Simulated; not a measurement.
# K3Cl2: one candidate structure, part 2 of 3

Where does K3Cl2 go from the start given, anti-corundum type (R-3c, No. 167)?

DFT PBE, scalar-relativistic, plane waves, PAW. The steps go on from the part before.

## (3) Coarse relaxation

Contents of input.yaml:

```yaml
crystal:
  lattice:
    - [3.7379390383, 2.1581001099, 6.8036103782]
    - [-3.7379390383, 2.1581001099, 6.8036103782]
    - [0.0, -4.31620022, 6.8036103782]
  atoms:
    - { symbol: K, position: [0.05625, 0.44375, 0.75] }
    - { symbol: K, position: [0.75, 0.05625, 0.44375] }
    - { symbol: K, position: [0.44375, 0.75, 0.05625] }
    - { symbol: K, position: [0.94375, 0.55625, 0.25] }
    - { symbol: K, position: [0.25, 0.94375, 0.55625] }
    - { symbol: K, position: [0.55625, 0.25, 0.94375] }
    - { symbol: Cl, position: [0.85218, 0.85218, 0.85218] }
    - { symbol: Cl, position: [0.64782, 0.64782, 0.64782] }
    - { symbol: Cl, position: [0.14782, 0.14782, 0.14782] }
    - { symbol: Cl, position: [0.35218, 0.35218, 0.35218] }
basis:
  ecutwfc: 420
kpoints:
  mp_grid: { grid: [3, 3, 3] }
hamiltonian:
  xc: pbe
scf:
  occupations: { method: gaussian, width: 0.1 }
  lower_state_search: "off"
output:
  forces: true
  stress: true
  eigenvalues: true
relax:
  adjacent_minimum: "off"
  f_tol: 0.04
  max_steps: 70
  cell: { stress_tol: 0.4 }
```

Launch:

```bash
dft run input.yaml --threads 1 --pin off --max-ram 2560MiB --backend cpu --events-out ev --progress --plain --runs-dir out
```

The program printed:

```text
Warning: RAYON_NUM_THREADS=1 ignored (pool sized by the plan → 1); use --threads N
Engine: dft, x86_64-unknown-linux-gnu
Pseudopotentials: kind: paw
Pseudopotential: K, paw, valence charge 9, recommended cutoff 420 eV (normal), K.paw
Pseudopotential: Cl, paw, valence charge 7, recommended cutoff 420 eV (normal), Cl.paw
Functional definition: PBE
  parameter kappa = 0.804
  parameter beta = 0.06672455060314922
  exchange = pbe_x(kappa = kappa, mu = beta*pi^2/3)
  correlation = pbe_c(beta = beta)
Crystal: 10 atoms, lattice volume = 329.302 Å³
Basis set: ecut = 420 eV, 6527 PW (Γ), exchange–correlation on 108×108×108 points (8 copies of the dense FFT grid, shifted against one another)
Bands: 51, of which v1, the nominal top of the filled ones, is band 41 counted from 1 (40 counted from 0)
Symmetry: 12 space group operations
Space group: R-3c (ITA 167), of the structure as read, at distance tolerance 6.9e-5 Å
k-points: 6 of 27
Non-local potential: K, projectors of the file, l = 0: 3, l = 1: 2, l = 2: 2
Non-local potential: Cl, projectors of the file, l = 0: 2, l = 1: 2, l = 2: 2
PAW form: soft (Blöchl's): semilocal exchange-correlation on the pseudo side does not see the compensation charge
PAW one-centre angular grid: K, 110 points (default); XC on 64 Gauss nodes
PAW one-centre angular grid: Cl, 110 points (default); XC on 64 Gauss nodes
Initial density: superposition of atomic densities (neutral atoms: chi_scale 0, normalization atom), corrected by the library's trained network
Initial wavefunctions: pseudopotential atomic-orbital guess
Functional: x = pbe(κ = 0.804, μ = 0.2195149727645171), c = pbe(β = 0.06672455060314922)
SCF iter   1: F=—  HF=-13558.079926 eV  |F-HF|=—  |Δ(HF+E_count)|=         —  Δρ=1.60e-3  dr2=1.33e-2  ethr=1.77e-3  ⟨swp⟩=12.3  Hψ=1592  notcnv=0
preconditioner: auto → Resta (q_TF=auto, 2.164 Å⁻¹)  ε∞=2.5  [insulator: Δε(μ)=0.103 eV  Ē_g=13.253 eV  σ=0.100 eV  W_gap=0.53  n_scr=58 (ndim 8)  ℏωp=16.1 eV  f_vac=0.000  D(μ)=6.65/eV (n_scr^D=34)  ε∞_Penn≈2.5]
SCF iter   2: F=—  HF=-13558.082332 eV  |F-HF|=—  |Δ(HF+E_count)|=   2.41e-3  Δρ=9.16e-4  dr2=4.80e-3  ethr=1.62e-5  ⟨swp⟩=2.8  Hψ=561  notcnv=0
SCF iter   3: F=—  HF=-13558.085234 eV  |F-HF|=—  |Δ(HF+E_count)|=   2.90e-3  Δρ=2.40e-4  dr2=4.29e-4  ethr=5.85e-6  ⟨swp⟩=2.0  Hψ=368  notcnv=0
SCF iter   4: F=—  HF=-13558.085474 eV  |F-HF|=—  |Δ(HF+E_count)|=   2.41e-4  Δρ=6.13e-5  dr2=1.74e-5  ethr=5.24e-7  ⟨swp⟩=2.0  Hψ=368  notcnv=0
SCF iter   5: F=—  HF=-13558.085506 eV  |F-HF|=—  |Δ(HF+E_count)|=   3.14e-5  Δρ=1.46e-5  dr2=1.05e-6  ethr=2.12e-8  ⟨swp⟩=2.0  Hψ=464  notcnv=0
SCF iter   6: F=-13558.085506 eV  HF=-13558.085506 eV  |F-HF|=5.15e-8  |Δ(HF+E_count)|=   2.39e-7  Δρ=3.36e-6  dr2=4.08e-8  ethr=1.22e-10  ⟨swp⟩=12.2  Hψ=1434  notcnv=0
SCF 1 converged in 6 iterations: F = -13558.085506 eV  dr2 = 4.08e-8
relax step   1: F+E_penalty+E_count = -13558.08550594 eV  Δ(F+E_penalty+E_count) = +0.000e0 eV  max|allowed force component| = 4.379e-1 eV/Å  Δτ_max = 0.0000 Å  P = +4.358 GPa  Ω = 329.302 Å³  (6 SCF iters, dr2 threshold 1.00e-7 eV, accepted)
Crystal: 10 atoms, lattice volume = 370.030 Å³
Basis set: ecut = 420 eV, 7205 PW (Γ), exchange–correlation on 108×108×108 points (8 copies of the dense FFT grid, shifted against one another)
Initial density: handed on by an earlier stage of this run
Initial wavefunctions: those handed on with the density
iter 1 solved again at ethr=3.92e-4 eV; its pass at ethr=3.10e-3 eV (dr2=3.21e-1 eV) is discarded
SCF iter   1: F=—  HF=-13559.114864 eV  |F-HF|=—  |Δ(HF+E_count)|=         —  Δρ=6.94e-3  dr2=3.32e-1  ethr=3.92e-4  ⟨swp⟩=1.0  Hψ=1530  notcnv=0
preconditioner: auto → LDOS  [metal: Δε(μ)=0.067 eV  Ē_g=7.048 eV  σ=0.100 eV  W_gap=0.36  n_scr=58 (ndim 8)  ℏωp=9.8 eV  f_vac=0.044  D(μ)=6.93/eV (n_scr^D=34)  β→1.0]
SCF iter   2: F=—  HF=-13559.104052 eV  |F-HF|=—  |Δ(HF+E_count)|=   1.08e-2  Δρ=7.47e-3  dr2=3.11e-1  ethr=3.92e-4  ⟨swp⟩=3.5  Hψ=687  notcnv=0  defer=1
SCF iter   3: F=—  HF=-13559.001043 eV  |F-HF|=—  |Δ(HF+E_count)|=   1.03e-1  Δρ=5.77e-4  dr2=1.68e-3  ethr=3.80e-4  ⟨swp⟩=2.3  Hψ=548  notcnv=0  defer=1
SCF iter   4: F=—  HF=-13559.001519 eV  |F-HF|=—  |Δ(HF+E_count)|=   4.76e-4  Δρ=2.25e-4  dr2=3.92e-4  ethr=2.05e-6  ⟨swp⟩=2.0  Hψ=523  notcnv=0  defer=1
SCF iter   5: F=—  HF=-13559.001590 eV  |F-HF|=—  |Δ(HF+E_count)|=   7.14e-5  Δρ=8.68e-5  dr2=7.61e-5  ethr=4.78e-7  ⟨swp⟩=3.0  Hψ=521  notcnv=0  defer=3
SCF iter   6: F=—  HF=-13559.001632 eV  |F-HF|=—  |Δ(HF+E_count)|=   4.16e-5  Δρ=3.55e-5  dr2=6.27e-6  ethr=9.28e-8  ⟨swp⟩=3.0  Hψ=547  notcnv=0  defer=3
SCF iter   7: F=-13559.001632 eV  HF=-13559.001632 eV  |F-HF|=1.06e-7  |Δ(HF+E_count)|=   2.52e-7  Δρ=1.05e-5  dr2=6.60e-7  ethr=1.22e-9  ⟨swp⟩=10.2  Hψ=1385  notcnv=0
SCF 2 converged in 7 iterations: F = -13559.001632 eV  dr2 = 6.60e-7
relax step   2: F+E_penalty+E_count = -13559.00163217 eV  Δ(F+E_penalty+E_count) = -9.161e-1 eV  max|allowed force component| = 2.140e-1 eV/Å  Δτ_max = 0.1305 Å  P = +1.634 GPa  Ω = 370.030 Å³  energy of the carried Pulay correction = -3.508e-4 eV  (7 SCF iters, dr2 threshold 1.00e-6 eV, accepted)
Crystal: 10 atoms, lattice volume = 397.845 Å³
Basis set: ecut = 420 eV, 7765 PW (Γ), exchange–correlation on 108×108×108 points (8 copies of the dense FFT grid, shifted against one another)
iter 1 solved again at ethr=4.02e-4 eV; its pass at ethr=3.10e-3 eV (dr2=3.30e-1 eV) is discarded
SCF iter   1: F=—  HF=-13559.378815 eV  |F-HF|=—  |Δ(HF+E_count)|=         —  Δρ=7.06e-3  dr2=3.37e-1  ethr=4.02e-4  ⟨swp⟩=1.0  Hψ=1556  notcnv=0
preconditioner: auto → LDOS  [metal: Δε(μ)=0.034 eV  Ē_g=6.767 eV  σ=0.100 eV  W_gap=0.19  n_scr=58 (ndim 8)  ℏωp=9.5 eV  f_vac=0.051  D(μ)=7.18/eV (n_scr^D=34)  β→1.0]
SCF iter   2: F=—  HF=-13559.389151 eV  |F-HF|=—  |Δ(HF+E_count)|=   1.03e-2  Δρ=7.62e-3  dr2=3.51e-1  ethr=4.02e-4  ⟨swp⟩=3.5  Hψ=619  notcnv=0
SCF iter   3: F=—  HF=-13559.267620 eV  |F-HF|=—  |Δ(HF+E_count)|=   1.22e-1  Δρ=4.62e-4  dr2=6.13e-4  ethr=4.02e-4  ⟨swp⟩=2.2  Hψ=553  notcnv=0
SCF iter   4: F=—  HF=-13559.267814 eV  |F-HF|=—  |Δ(HF+E_count)|=   1.94e-4  Δρ=1.16e-4  dr2=7.03e-5  ethr=7.47e-7  ⟨swp⟩=2.0  Hψ=533  notcnv=0
SCF iter   5: F=—  HF=-13559.267828 eV  |F-HF|=—  |Δ(HF+E_count)|=   1.47e-5  Δρ=3.36e-5  dr2=9.73e-6  ethr=8.57e-8  ⟨swp⟩=3.0  Hψ=560  notcnv=0
SCF iter   6: F=—  HF=-13559.267837 eV  |F-HF|=—  |Δ(HF+E_count)|=   9.10e-6  Δρ=1.66e-5  dr2=1.42e-6  ethr=1.19e-8  ⟨swp⟩=2.5  Hψ=505  notcnv=0
SCF iter   7: F=-13559.267838 eV  HF=-13559.267838 eV  |F-HF|=1.22e-8  |Δ(HF+E_count)|=   3.12e-7  Δρ=4.96e-6  dr2=2.11e-7  ethr=1.22e-9  ⟨swp⟩=9.3  Hψ=1201  notcnv=0
SCF 3 converged in 7 iterations: F = -13559.267838 eV  dr2 = 2.11e-7
relax step   3: F+E_penalty+E_count = -13559.26783779 eV  Δ(F+E_penalty+E_count) = -2.662e-1 eV  max|allowed force component| = 3.505e-2 eV/Å  Δτ_max = 0.1356 Å  P = +0.403 GPa  Ω = 397.845 Å³  energy of the carried Pulay correction = -5.679e-4 eV  (7 SCF iters, dr2 threshold 1.00e-6 eV, accepted)
Crystal: 10 atoms, lattice volume = 410.405 Å³
Basis set: ecut = 420 eV, 7987 PW (Γ), exchange–correlation on 108×108×108 points (8 copies of the dense FFT grid, shifted against one another)
iter 1 solved again at ethr=2.18e-5 eV; its pass at ethr=3.10e-3 eV (dr2=1.79e-2 eV) is discarded
SCF iter   1: F=—  HF=-13559.304014 eV  |F-HF|=—  |Δ(HF+E_count)|=         —  Δρ=1.48e-3  dr2=1.81e-2  ethr=2.18e-5  ⟨swp⟩=1.0  Hψ=1425  notcnv=0
preconditioner: auto → LDOS  [metal: Δε(μ)=0.137 eV  Ē_g=6.741 eV  σ=0.100 eV  W_gap=0.49  n_scr=58 (ndim 8)  ℏωp=9.3 eV  f_vac=0.054  D(μ)=7.04/eV (n_scr^D=34)  β→1.0]
SCF iter   2: F=—  HF=-13559.299871 eV  |F-HF|=—  |Δ(HF+E_count)|=   4.14e-3  Δρ=1.39e-3  dr2=8.02e-3  ethr=2.18e-5  ⟨swp⟩=2.0  Hψ=518  notcnv=0
SCF iter   3: F=—  HF=-13559.297478 eV  |F-HF|=—  |Δ(HF+E_count)|=   2.39e-3  Δρ=2.31e-4  dr2=6.99e-4  ethr=9.78e-6  ⟨swp⟩=2.0  Hψ=493  notcnv=0
SCF iter   4: F=—  HF=-13559.297405 eV  |F-HF|=—  |Δ(HF+E_count)|=   7.31e-5  Δρ=1.13e-4  dr2=1.49e-4  ethr=8.53e-7  ⟨swp⟩=2.5  Hψ=482  notcnv=0
SCF iter   5: F=—  HF=-13559.297406 eV  |F-HF|=—  |Δ(HF+E_count)|=   1.29e-6  Δρ=5.47e-5  dr2=3.36e-5  ethr=1.82e-7  ⟨swp⟩=2.5  Hψ=465  notcnv=0
SCF iter   6: F=—  HF=-13559.297409 eV  |F-HF|=—  |Δ(HF+E_count)|=   2.91e-6  Δρ=1.89e-5  dr2=2.37e-6  ethr=4.10e-8  ⟨swp⟩=2.0  Hψ=386  notcnv=0
SCF iter   7: F=-13559.297409 eV  HF=-13559.297409 eV  |F-HF|=1.27e-7  |Δ(HF+E_count)|=   6.01e-7  Δρ=6.12e-6  dr2=2.07e-7  ethr=1.22e-9  ⟨swp⟩=7.5  Hψ=1236  notcnv=0
SCF 4 converged in 7 iterations: F = -13559.297409 eV  dr2 = 2.07e-7
relax step   4: F+E_penalty+E_count = -13559.29740943 eV  Δ(F+E_penalty+E_count) = -2.957e-2 eV  max|allowed force component| = 9.019e-3 eV/Å  Δτ_max = 0.0241 Å  P = +0.039 GPa  Ω = 410.405 Å³  energy of the carried Pulay correction = -6.606e-4 eV  (7 SCF iters, dr2 threshold 1.00e-6 eV, accepted)
Basis set: ecut = 420 eV, 7987 PW (Γ), exchange–correlation on 120×120×120 points (8 copies of the dense FFT grid, shifted against one another)
Initial wavefunctions: pseudopotential atomic-orbital guess (no wavefunctions were taken with the density)
iter 1 solved again at ethr=2.18e-8 eV; its pass at ethr=3.10e-3 eV (dr2=1.79e-5 eV) is discarded
SCF iter   1: F=—  HF=-13559.301589 eV  |F-HF|=—  |Δ(HF+E_count)|=         —  Δρ=1.63e-4  dr2=1.34e-5  ethr=2.18e-8  ⟨swp⟩=4.0  Hψ=2534  notcnv=0
preconditioner: auto → LDOS  [metal: Δε(μ)=0.135 eV  Ē_g=6.683 eV  σ=0.100 eV  W_gap=0.49  n_scr=58 (ndim 8)  ℏωp=9.3 eV  f_vac=0.048  D(μ)=7.09/eV (n_scr^D=34)  β→1.0]
SCF iter   2: F=—  HF=-13559.302146 eV  |F-HF|=—  |Δ(HF+E_count)|=   5.58e-4  Δρ=1.51e-5  dr2=6.03e-7  ethr=1.63e-8  ⟨swp⟩=2.0  Hψ=519  notcnv=0
SCF iter   3: F=—  HF=-13559.302183 eV  |F-HF|=—  |Δ(HF+E_count)|=   3.70e-5  Δρ=5.87e-6  dr2=1.29e-7  ethr=7.35e-10  ⟨swp⟩=2.0  Hψ=553  notcnv=0
SCF iter   4: F=—  HF=-13559.302183 eV  |F-HF|=—  |Δ(HF+E_count)|=   3.75e-8  Δρ=1.35e-6  dr2=1.02e-8  ethr=1.57e-10  ⟨swp⟩=2.0  Hψ=538  notcnv=0
SCF iter   5: F=-13559.302183 eV  HF=-13559.302183 eV  |F-HF|=2.58e-10  |Δ(HF+E_count)|=  2.58e-10  Δρ=4.91e-7  dr2=2.43e-9  ethr=7.80e-12  ⟨swp⟩=8.7  Hψ=1214  notcnv=0
SCF 5 converged in 5 iterations: F = -13559.302183 eV  dr2 = 2.43e-9
relax step   5: F+E_penalty+E_count = -13559.30218315 eV  Δ(F+E_penalty+E_count) = -4.774e-3 eV  max|allowed force component| = 9.033e-3 eV/Å  Δτ_max = 0.0000 Å  P = +0.064 GPa  Ω = 410.405 Å³  stress off target by 1.28e-1 GPa  SCF on the basis re-selected at this cell (its energy is not comparable with the rows above)  (5 SCF iters)
basis re-selected at this cell: Δ(F+E_penalty+E_count) = -4.774e-3 eV, ΔP = +0.024 GPa vs the last step (what re-selecting the basis moved, of the pressure what is left beyond the Pulay correction that the steps carried, after the strain that the cell walked since its last selection, with what the two solves' SCF thresholds leave and, on support functions, any second-order correction that the steps lacked; it is no measure of the basis error at this ecutwfc). The dense FFT grid was sized anew with the basis: this SCF ran on 60×60×60 points, the steps before it on 54×54×54, so part of this shift can come from that change (see relax.cell in the input reference). This SCF's stress stands 1.28e-1 GPa from its target on what of the cell is left free (relax.cell.stress_tol is 4.00e-1 GPa) and its largest allowed force component is 9.03e-3 eV/Å (relax.f_tol is 4.00e-2 eV/Å): within both
SCF converged after 5 iterations
Free energy (F): -13559.302183 eV
Harris-Foulkes:  -13559.302183 eV  (|F-HF|=2.58e-10)
Internal energy: -13559.266739 eV  (E = F + TS)
E sigma→0 (E₀):  -13559.284461 eV
Entropy (-TS):   -0.035444 eV (-3.544 meV/atom)
Fermi energy:    4.137983 eV
--- Per-component energies (eV) ---
  E_band       = -869.174806
  E_kinetic    = 2166.447803
  E_local      = -5309.180645  (includes V_loc(G=0)·N_el)
  E_nonlocal   = 190.118222
  E_hartree    = 1860.371197
  E_xc         = -1239.375500
  E_vxc        = -1477.040152  (∫ρ·V_xc dr)
  E_paw        = -7327.881243  (= ΣΔE_a)
  E_vpaw       = -160.261228  (= ΣTr[D̂ρ^β])
  E_aug_tail   = 0.000341  (compensation charges beyond the density's cutoff)
  E_ewald      = -3899.766913
  E_smearing   = -0.035444  (= −TS)
  E_closure    = 0.000000  (closes the sum)
  Σ components = -13559.302183   (vs F -13559.302183, Δ=0.00e0)
--- Forces (eV/Å), atoms counted from 1 ---
  atom   1  K     -0.00204975    -0.00000000    -0.00000000
  atom   2  K      0.00102488    -0.00177514    -0.00000000
  atom   3  K      0.00102488     0.00177514     0.00000000
  atom   4  K      0.00204975    -0.00000000     0.00000000
  atom   5  K     -0.00102488     0.00177514     0.00000000
  atom   6  K     -0.00102488    -0.00177514    -0.00000000
  atom   7  Cl     0.00000000     0.00000000    -0.00903298
  atom   8  Cl     0.00000000    -0.00000000     0.00903298
  atom   9  Cl    -0.00000000    -0.00000000     0.00903298
  atom  10  Cl    -0.00000000     0.00000000    -0.00903298
  max |Σ_I F_I| component: 3.47e-18 eV/Å
--- Stress (GPa, compression-positive) ---
        0.031486       0.000000       0.000000
       -0.000000       0.031486      -0.000000
        0.000000      -0.000000       0.127717
  P = ⅓ Tr σ = 0.0636 GPa (0.636 kbar)
--- Band table (eV; the first three rows and the last of 6) ---
  k-point 0: bands = ["-28.0978", "-28.0925", "-28.0899", "-28.0899", "-28.0894", "-28.0894", "-12.7435", "-12.7026", "-12.5592", "-12.5517", "-11.6386", "-11.6386", "-11.6385", "-11.6227", "-11.6227", "-11.6028", "-11.5909", "-11.5909", "-11.5592", "-11.5592", "-11.5523", "-11.5515", "-11.5515", "-11.5438", "-11.5438", "-11.5054", "-11.3807", "-11.3021", "-1.3198", "-1.1667", "-1.1667", "-1.0428", "-0.9454", "-0.9454", "-0.8520", "-0.8520", "-0.7653", "-0.7653", "-0.7054", "-0.6612", "2.9285", "4.7720", "5.6047", "5.6047", "5.9306", "6.3625", "6.3625", "6.5402", "6.5402", "7.0882", "7.4771"]
  k-point 1: bands = ["-28.0958", "-28.0923", "-28.0910", "-28.0902", "-28.0899", "-28.0898", "-12.7009", "-12.6737", "-12.6226", "-12.5849", "-11.6477", "-11.6397", "-11.6150", "-11.6095", "-11.6051", "-11.5946", "-11.5885", "-11.5864", "-11.5690", "-11.5654", "-11.5619", "-11.5585", "-11.5468", "-11.5438", "-11.4842", "-11.4766", "-11.4144", "-11.3627", "-1.2348", "-1.1314", "-1.1279", "-1.0952", "-1.0465", "-0.9934", "-0.8709", "-0.7957", "-0.7803", "-0.7688", "-0.7039", "-0.6884", "3.5023", "4.4517", "5.5515", "5.6042", "5.8173", "5.8679", "5.9513", "6.1713", "6.8161", "7.3902", "7.4547"]
  k-point 2: bands = ["-28.0954", "-28.0921", "-28.0908", "-28.0907", "-28.0904", "-28.0893", "-12.7186", "-12.6545", "-12.6450", "-12.5586", "-11.6447", "-11.6413", "-11.6152", "-11.6122", "-11.6092", "-11.5917", "-11.5905", "-11.5823", "-11.5782", "-11.5694", "-11.5646", "-11.5586", "-11.5574", "-11.5483", "-11.4949", "-11.4457", "-11.4129", "-11.3582", "-1.2424", "-1.2247", "-1.1036", "-1.0416", "-1.0313", "-0.9470", "-0.8941", "-0.7971", "-0.7726", "-0.7702", "-0.7179", "-0.6967", "3.6198", "4.5211", "5.1676", "5.3679", "5.6987", "5.8311", "6.2638", "6.6238", "6.8298", "7.1012", "7.3130"]
  k-point 5: bands = ["-28.0941", "-28.0935", "-28.0916", "-28.0906", "-28.0897", "-28.0894", "-12.6960", "-12.6937", "-12.5969", "-12.5935", "-11.6412", "-11.6345", "-11.6255", "-11.6113", "-11.6001", "-11.5932", "-11.5925", "-11.5772", "-11.5763", "-11.5713", "-11.5691", "-11.5616", "-11.5588", "-11.5462", "-11.4676", "-11.4598", "-11.3985", "-11.3876", "-1.2102", "-1.1559", "-1.1507", "-1.1094", "-1.0038", "-0.9375", "-0.8485", "-0.8420", "-0.7827", "-0.7712", "-0.7238", "-0.7176", "4.0064", "4.1605", "4.9967", "5.4794", "5.7339", "5.7582", "6.2053", "6.4855", "6.9991", "7.1558", "7.2855"]
--- Relaxed structure (4 steps of the walk, 4 accepted, 1 SCFs on fresh bases) ---
  F+E_penalty+E_count = -13559.30218315 eV   max|allowed force component| = 9.033e-3 eV/Å   (the final SCF, on the basis selected at the relaxed cell)
  cell:  # Å, volume = 410.4054 Å³
    - [3.9315555570553427, 2.269884659162319, 7.664673403146879]
    - [-3.9315555570553427, 2.269884659162319, 7.664673403146879]
    - [2.468771005607931e-34, -4.539769318437294, 7.6646734031135155]
  atoms:
    - { symbol: K, position: [0.07059566097382525, 0.42940433902617475, 0.7499999999999998] }
    - { symbol: K, position: [0.75, 0.07059566097382514, 0.4294043390261746] }
    - { symbol: K, position: [0.42940433902617464, 0.7499999999999999, 0.07059566097382519] }
    - { symbol: K, position: [0.9294043390261747, 0.5705956609738252, 0.2499999999999999] }
    - { symbol: K, position: [0.24999999999999994, 0.9294043390261748, 0.5705956609738252] }
    - { symbol: K, position: [0.5705956609738251, 0.2499999999999999, 0.9294043390261746] }
    - { symbol: Cl, position: [0.8384231408506561, 0.8384231408506561, 0.838423140850656] }
    - { symbol: Cl, position: [0.6615768591493436, 0.6615768591493436, 0.6615768591493436] }
    - { symbol: Cl, position: [0.16157685914934378, 0.16157685914934378, 0.1615768591493438] }
    - { symbol: Cl, position: [0.3384231408506561, 0.3384231408506561, 0.3384231408506561] }
```

Run time: 54 s. Hardware: 1 thread of Intel Xeon Platinum 8259CL at 2.50GHz (Skylake/Cascade Lake), shared host; peak memory 0.65 GiB.

Relaxation path:

| step | energy from step 1 (eV/cell) | largest force component (eV/Å) | pressure (GPa) | volume (Å³) |
| --- | --- | --- | --- | --- |
| 1 | 0.0000 | 0.4379 | 4.36 | 329.30 |
| 2 | -0.9161 | 0.2140 | 1.63 | 370.03 |
| 3 | -1.1823 | 0.0350 | 0.40 | 397.85 |
| 4 | -1.2119 | 0.0090 | 0.04 | 410.41 |
| 5 | -1.2167 | 0.0090 | 0.06 | 410.41 |

Step 1 is the start. Step 5 repeats the geometry before it on a plane-wave basis chosen anew for that cell, so its energy need not be comparable with the rows above.

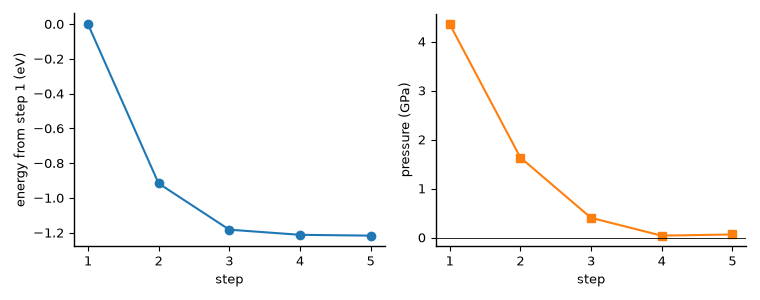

Energy and pressure along the relaxation.

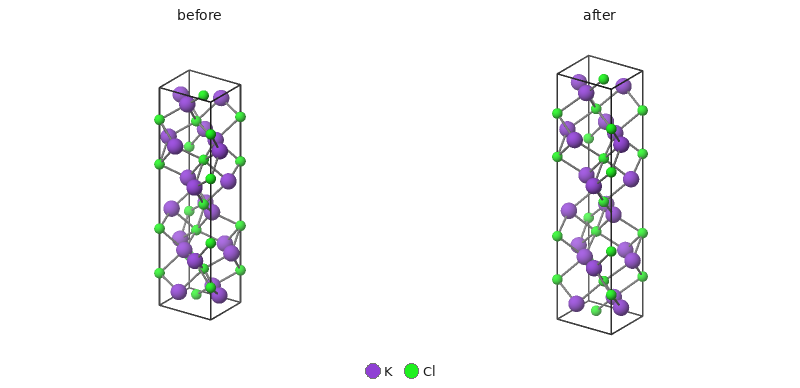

The structure before (left) and after (right) the relaxation, drawn at the same scale.

Lengths and angles in the start's conventional setting:

|  | before | after | change |
| --- | --- | --- | --- |
| a (Å) | 7.476 | 7.863 | +5.2 % |
| b (Å) | 7.476 | 7.863 | +5.2 % |
| c (Å) | 20.411 | 22.994 | +12.7 % |
| volume (Å³/atom) | 32.93 | 41.04 | +24.6 % |
| shortest distance (Å) | 2.913 | 3.222 | +10.6 % |
| space group (0.01 Å) | R-3c | R-3c | same |

The run keeps the 12 symmetry operations of the start, so it could not have lowered the symmetry.

[end of part 2 of 3]
